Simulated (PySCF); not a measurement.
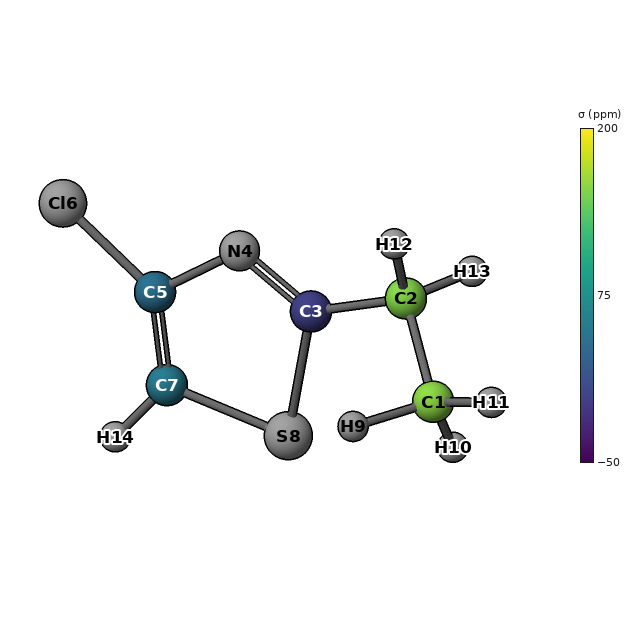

Atoms are coloured by their isotropic NMR shieldings (C only, the others grey). Geometry: a frame of a GFN2-xTB molecular-dynamics simulation, not a minimum. Method: GIAO PBE0/pcSseg-1 NMR shielding, non-relativistic, gas phase (PySCF 2.14.0).

Give the isotropic NMR shieldings of the C atoms atom by atom.

| atom | σ (ppm) |
| --- | --- |
| C1 | 156.9 |
| C2 | 153.2 |
| C3 | −1.7 |
| C5 | 41.1 |
| C7 | 51.9 |

Run time: the PBE0/pcSseg-1 NMR shielding run behind this (14 atoms in its input) took 76 s on one thread (processor not recorded).
